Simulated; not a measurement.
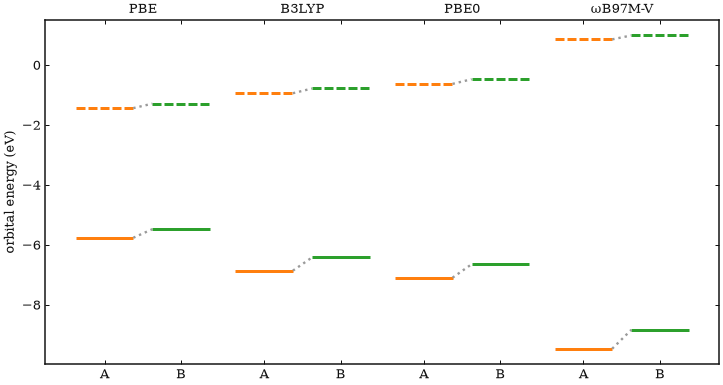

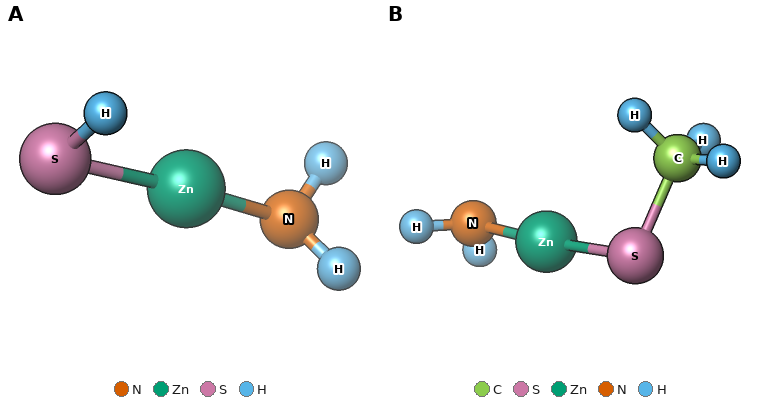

One change: A, ZnNH₃S (SMILES [NH2][Zn][SH]), becomes B, CH₅NSZn (SMILES C[S][Zn][NH2]). H on S is replaced by CH₃. HOMO (solid) and LUMO (dashed) computed in def2-TZVPP at PBE0-D4/def2-TZVP geometries, both minima by their frequencies, gas phase. Empty levels above zero depend strongly on the basis.

Question: What does the change do to HOMO and LUMO?

Answer: PBE: the HOMO rises by 0.29 eV, the LUMO rises by 0.15 eV, and the separation goes from 4.33 to 4.19 eV. B3LYP: the HOMO rises by 0.44 eV, the LUMO rises by 0.16 eV, and the separation goes from 5.92 to 5.64 eV. PBE0: the HOMO rises by 0.45 eV, the LUMO rises by 0.16 eV, and the separation goes from 6.46 to 6.17 eV. ωB97M-V: the HOMO rises by 0.63 eV, the LUMO rises by 0.13 eV, and the separation goes from 10.32 to 9.82 eV.

Question: Do the functionals agree on the effect?

Answer: They agree on the direction for both levels; the HOMO shift lies between 0.29 and 0.63 eV and the LUMO shift between 0.13 and 0.16 eV, while the separations themselves differ by up to 6.0 eV between functionals.

Known limits of this run: one conformer of each flexible molecule.
